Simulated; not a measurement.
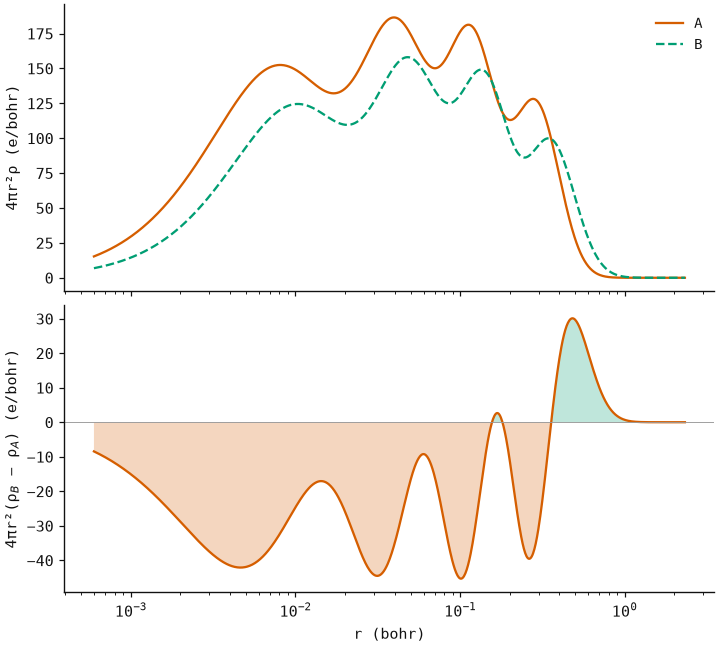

Two nuclei with the same 60 electrons, [Kr] 4d10 4f14, were computed: Cm³⁶⁺; Po²⁴⁺. The calculation used the in-house radial solver at this level: Dirac Kohn-Sham, PBE, spin-unpolarised, spherical densities, point nucleus.

The plot shows both radial densities and the radial density of run B less that of run A; on the logarithmic r axis, areas aren't charges.

### Which run is A and which is B? Where does the charge move?

A is Cm³⁶⁺; B is Po²⁴⁺. B holds 8.3 electrons more than A where the difference is positive (most at r = 0.48 bohr) and 8.3 electrons fewer where it is negative (most at r = 0.10 bohr), with no net change. The larger nuclear charge draws every shell in.

Of two timed runs behind this, the shorter took 0.18 s of wall time and the longer 0.19 s, on one thread (processor not recorded).
